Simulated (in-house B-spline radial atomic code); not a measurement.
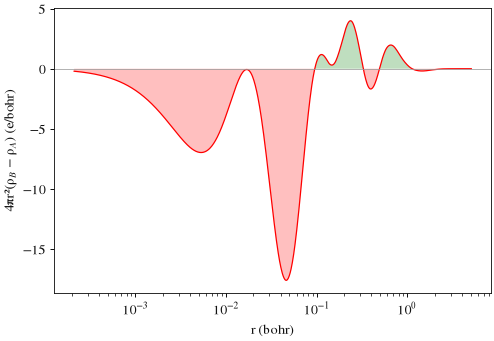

Am¹¹⁺ (Z = 95, 84 electrons) was computed in two configurations: [He] 2s1 2p6 3s2 3p6 3d10 4s2 4p6 4d10 4f14 5s2 5p6 5d10 5f3 6s2 6p2 (open shells shared over both j by 2j + 1); [Xe] 4f14 5d9 5f3 6s2 6p2 (5d3/2: 3, 5d5/2: 6, 5f5/2: 1.2857, 5f7/2: 1.7143, 6p1/2: 0.6667, 6p3/2: 1.3333). Computed with an in-house B-spline radial code: Dirac-Hartree-Fock, average of configuration, Fermi nucleus, basis-set limit.

The plot shows the radial density of run B less that of run A; on the logarithmic r axis, areas aren't charges.

Assign A and B and describe the change of the density.

Answer. A is [Xe] 4f14 5d9 5f3 6s2 6p2 (5d3/2: 3, 5d5/2: 6, 5f5/2: 1.2857, 5f7/2: 1.7143, 6p1/2: 0.6667, 6p3/2: 1.3333); B is [He] 2s1 2p6 3s2 3p6 3d10 4s2 4p6 4d10 4f14 5s2 5p6 5d10 5f3 6s2 6p2 (open shells shared over both j by 2j + 1). B holds 1.1 electrons more than A where the difference is positive (most at r = 0.24 bohr) and 1.1 electrons fewer where it is negative (most at r = 0.046 bohr), with no net change. The energy of B less that of A is 23.82 keV.

Two timed runs behind this took 1.4 s of wall time each, on one thread (processor not recorded).
